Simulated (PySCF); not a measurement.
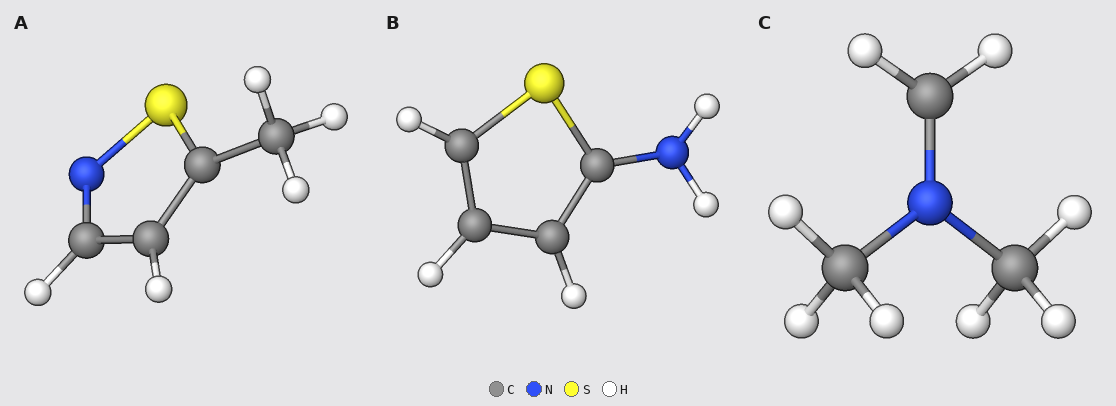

(Drawn from a calculation with PySCF.)

```xyz
11
charge 0, multiplicity 1
N     2.1337    0.0393   -0.1710
C     0.7623    0.1173   -0.0217
C    -0.1988   -0.7851   -0.4157
C    -1.5219   -0.3202   -0.1589
C    -1.5601    0.9139    0.4229
S     0.0358    1.5404    0.6597
H     2.4777   -0.9051   -0.2986
H     2.6761    0.5401    0.5229
H     0.0391   -1.7463   -0.8732
H    -2.4196   -0.8933   -0.3963
H    -2.4231    1.5001    0.7322
```

Question: Which panel shows the molecule in this file?

Answer: B. The file holds C4H5NS, `Nc1cccs1`.

Run times: 3 timed runs behind this (inputs of 11 to 12 atoms) took 14 to 44 s of wall time each, on one thread (processor not recorded).
